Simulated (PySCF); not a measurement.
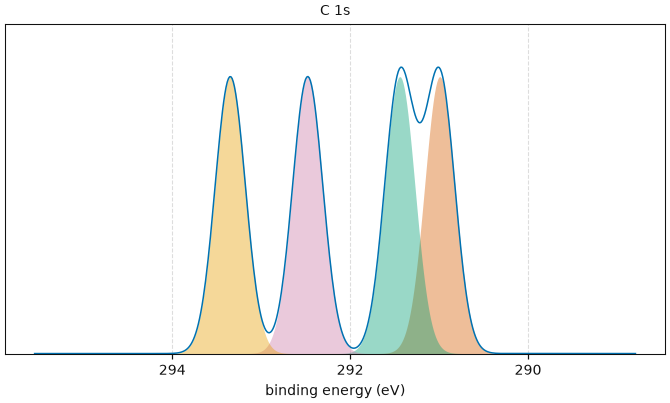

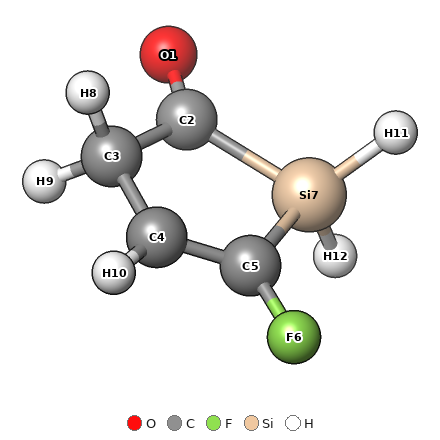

Simulated XPS of C₄H₅FOSi, SMILES O=C1CC=C(F)[SiH2]1. Vertical core-electron binding energies by ΔSCF (B3LYP, pcX-2 on the ionised atom, pcseg-1 elsewhere, spin-free X2C; PySCF, at a PBE0-D3(BJ)/def2-SVP geometry (no frequency check)), gas phase, against the vacuum level. One atom of each kind was ionised; within a panel, areas follow the number of like atoms, Gaussians of 0.4 eV full width. Only the regions named are shown.

**Which atoms give which peak?**

| level | atoms | binding energy (eV) |
| --- | --- | --- |
| C 1s | C2 | 293.3 |
| C 1s | C5 | 292.5 |
| C 1s | C3 | 291.4 |
| C 1s | C4 | 291.0 |

**How large is the chemical shift across the C 1s region?**

2.4 eV, from C4 at 291.0 eV to C2 at 293.3 eV.

The PySCF run behind this (12 atoms in its input) took 85 s of wall time on one thread of Arm Neoverse V1, with a peak memory of 0.82 GiB. The host was shared with other jobs.
